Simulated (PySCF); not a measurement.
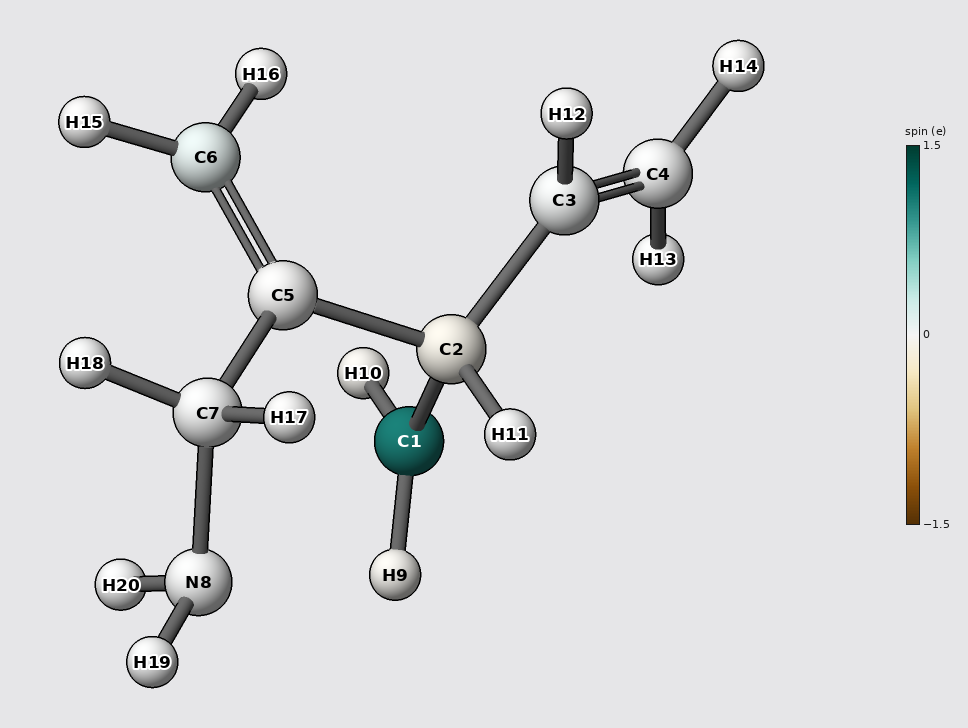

Atoms are coloured by their Mulliken spin populations. Charge 0, doublet. The geometry was computed by an optimisation with GFN2-xTB. No frequency run is at hand to confirm it as a minimum. Level of theory: UKS B3LYP, pcH-1 on C H N, non-relativistic (PySCF 2.14.0).

Give the Mulliken spin populations atom by atom.

```
atom  value (e)
  C1       1.05
  C2      −0.07
  C3       0.02
  C4       0.00
  C5       0.00
  C6       0.08
  C7       0.00
  N8       0.00
  H9      −0.05
 H10      −0.04
 H11       0.00
 H12       0.00
 H13       0.00
 H14       0.00
 H15       0.00
 H16       0.00
 H17       0.00
 H18       0.00
 H19       0.00
 H20       0.00
```

Mulliken values depend strongly on the basis set.

Run time: the PySCF run behind this (20 atoms in its input) took 99 s on one thread of Arm Neoverse V1, with a peak memory of 1.1 GiB. The host was shared with other jobs.
